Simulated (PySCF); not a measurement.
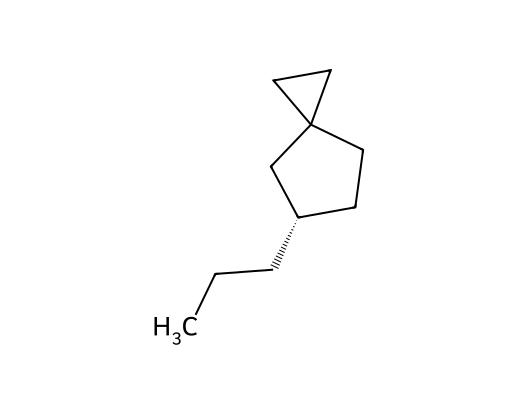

Question: Give its SMILES.

Answer: CCC[C@H]1CCC2(CC2)C1

Question: Give the formula, hydrogens included.

Answer: C10H18.

The parts below concern this one geometry. Atoms keep their numbers from picture to picture. The computed structure is the end point of a PBE0-D3(BJ)/def2-SVP optimisation. No frequency run is at hand to confirm it as a minimum.

**Bond orders**

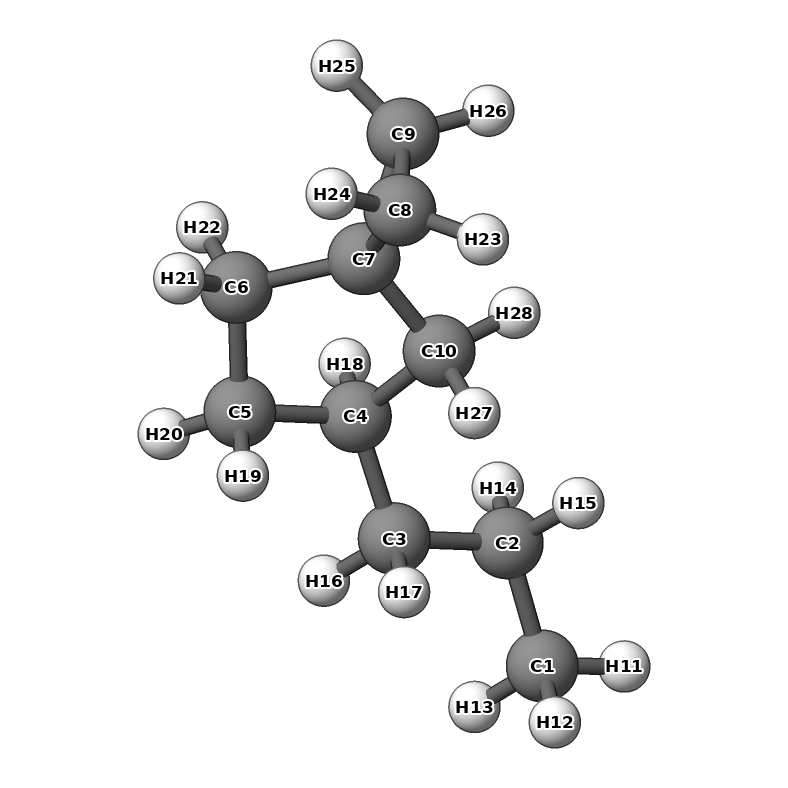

The thickness of each stick grows with its Mayer bond order. No frequency run is at hand to confirm it as a minimum. Method: PBE0/pcSseg-1 in acetonitrile (IEF-PCM) (PySCF 2.14.0).

List the Mayer bond orders of C1–C2, C2–C3, C3–C4, C4–C5, C4–C10, C5–C6, C6–C7, C7–C8, C7–C9, C7–C10, C8–C9 (bonds between heavy atoms, one of each equivalent set).

| bond | Mayer order | length (Å) |
| --- | --- | --- |
| C1–C2 | 1.07 | 1.520 |
| C2–C3 | 1.02 | 1.523 |
| C3–C4 | 1.03 | 1.521 |
| C4–C5 | 1.01 | 1.530 |
| C4–C10 | 0.99 | 1.534 |
| C5–C6 | 1.05 | 1.527 |
| C6–C7 | 0.99 | 1.530 |
| C7–C8 | 0.94 | 1.501 |
| C7–C9 | 0.94 | 1.500 |
| C7–C10 | 0.99 | 1.529 |
| C8–C9 | 0.97 | 1.500 |

**Electronic properties**

No frequency run is at hand to confirm it as a minimum. Method: PBE0/pcSseg-1 in acetonitrile (IEF-PCM) (PySCF 2.14.0).

Question: What is the dipole moment?

Answer: 0.32 D.

Question: Estimate the HOMO energy (Kohn–Sham orbital).

Answer: −7.41 eV.

Question: Give the LUMO energy (Kohn–Sham orbital) at this level.

Answer: 1.62 eV.

**Charges**

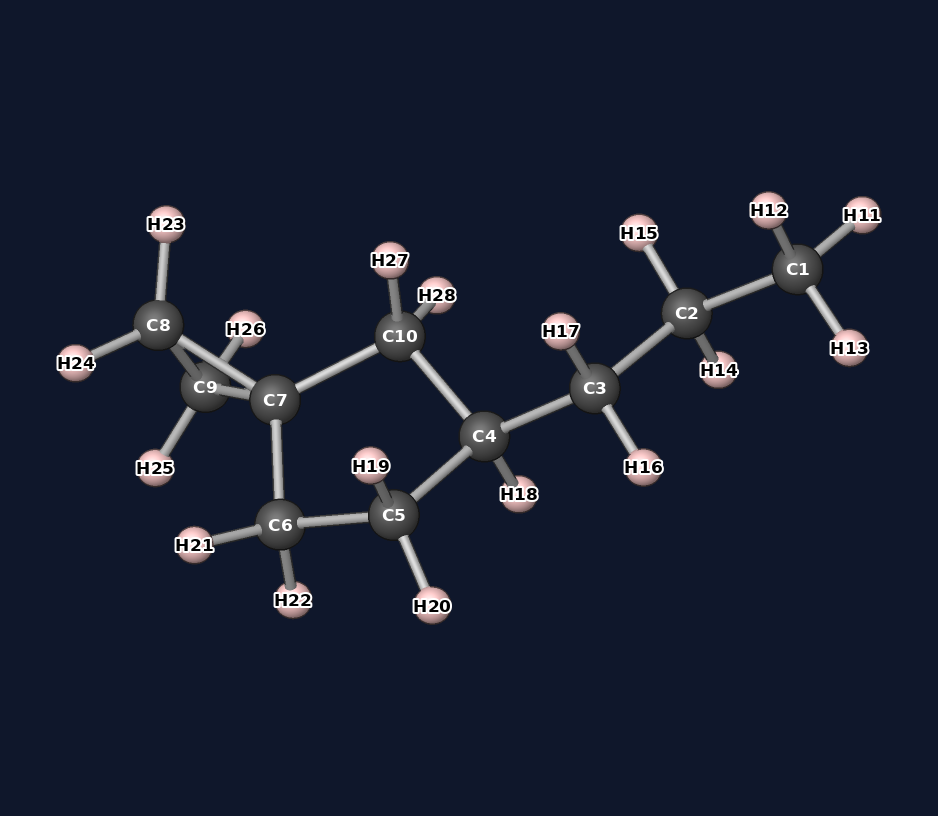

The questions are on IAO charges. No frequency run is at hand to confirm it as a minimum. Method: PBE0/pcSseg-1 in acetonitrile (IEF-PCM) (PySCF 2.14.0).

Question: Which atom carries the highest charge (most positive or least negative)?

Answer: H11, H23, H24, H25, H26 (0.14 e).

Question: And the lowest?

Answer: C1 (−0.41 e).

List the IAO charges.

| atom | value (e) |
| --- | --- |
| C1 | −0.41 |
| C2 | −0.24 |
| C3 | −0.25 |
| C4 | −0.10 |
| C5 | −0.25 |
| C6 | −0.26 |
| C7 | 0.01 |
| C8 | −0.30 |
| C9 | −0.30 |
| C10 | −0.26 |
| H11 | 0.14 |
| H12 | 0.13 |
| H13 | 0.13 |
| H14 | 0.13 |
| H15 | 0.13 |
| H16 | 0.12 |
| H17 | 0.12 |
| H18 | 0.12 |
| H19 | 0.12 |
| H20 | 0.13 |
| H21 | 0.13 |
| H22 | 0.13 |
| H23 | 0.14 |
| H24 | 0.14 |
| H25 | 0.14 |
| H26 | 0.14 |
| H27 | 0.12 |
| H28 | 0.13 |

Wall time of the runs with 28 atoms in the input: PBE0/pcSseg-1 NMR shielding, 3.5 min; PBE0-D3(BJ)/def2-SVP geometry optimisation, 5.7 min. They ran on one thread (processor not recorded). This isn't a like-for-like benchmark.
